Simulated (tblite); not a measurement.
## CH7FO2SSi2: frequency calculation

- system: CH7FO2SSi2
- method: GFN2-xTB harmonic vibrations, gas phase (tblite 0.8.0)

It belongs to a series of runs on one base structure; here: H replaced by F.

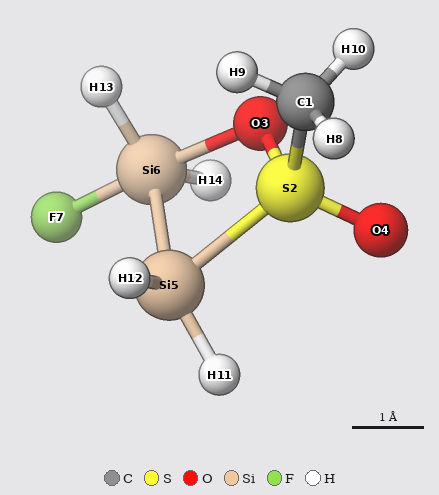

Fig. 1: The structure as given in the input (ball-and-stick view, seen at a tilt; atoms are numbered from 1 in the order of the input).

## The input
```
{"job": {"kind": "ir", "xc": "GFN2-xTB", "basis": "xTB"}, "charge": 0, "multiplicity": 1}
C      2.132623     0.288978     0.776360
S      0.787882     0.259023    -0.471949
O     -0.235012     1.167558     0.201323
O      1.326819     0.834600    -1.683231
Si    -0.772170    -1.320071    -0.843297
Si    -2.018727     0.415511     0.201466
F     -3.502510    -0.364738     0.143794
H      2.976492    -0.249180     0.364308
H      1.752957    -0.183585     1.672882
H      2.383114     1.325953     0.957952
H     -0.411987    -1.665426    -2.224418
H     -0.050423    -2.390903    -0.119924
H     -1.936708     0.367499     1.658501
H     -2.433028     1.514310    -0.655933
```

The first line tells a small driver script what to run in tblite; the rest is the geometry in Å.

Run on 1 CPU thread, shared host.

Command:
```bash
OMP_NUM_THREADS=1 python <driver script> task.json out
```

## The program's output
```
mode    cm-1     km/mol
  1      32.8      3.76
  2      81.4      3.74
  3     116.7      0.28
  4     143.5     14.53
  5     174.4      5.27
  6     182.8     12.41
  7     220.0     12.48
  8     247.6     11.49
  9     283.2      0.59
 10     339.7     29.08
 11     372.6     11.67
 12     415.9     46.90
 13     440.5     63.97
 14     490.3     74.44
 15     546.7     42.60
 16     582.8    227.21
 17     627.4    486.92
 18     677.8    258.48
 19     699.4     38.63
 20     822.2    118.70
 21     842.6     44.82
 22     845.8     57.18
 23     874.3    407.67
 24     885.6    116.03
 25     969.5    114.52
 26    1180.3    359.42
 27    1244.8     23.46
 28    1422.4      2.34
 29    1430.3     11.99
 30    2127.3    272.18
 31    2232.5    106.52
 32    2268.9    199.36
 33    2330.5    261.92
 34    3060.3      5.73
 35    3083.5      9.34
 36    3084.3      1.37
```

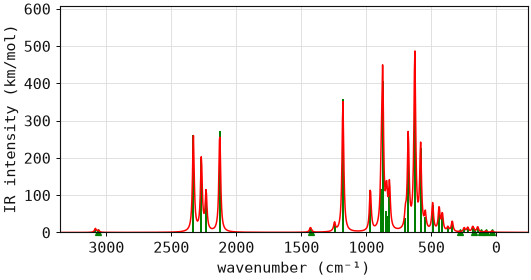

Fig. 2: Harmonic infrared spectrum, unscaled: sticks (degenerate modes added up, dark ones marked on the axis) with a Lorentzian envelope of 16 cm⁻¹ full width, scaled to the tallest stick. 36 modes from 33 to 3084 cm⁻¹, none imaginary. The strongest line is at 627 cm⁻¹ (487 km/mol).

## Results in brief

| quantity | value |
| --- | --- |
| outcome | converged |
| total energy | −689.4543 eV |
| zero-point energy | 50.5790 kcal/mol |
| peak memory | 0.18 GiB |

Time and hardware: the GFN2-xTB harmonic vibrations run behind this (14 atoms in its input) needed 0.45 s (wall time) on one thread of Intel Xeon 6975P-C. The machine was shared with other jobs, which can slow a run.
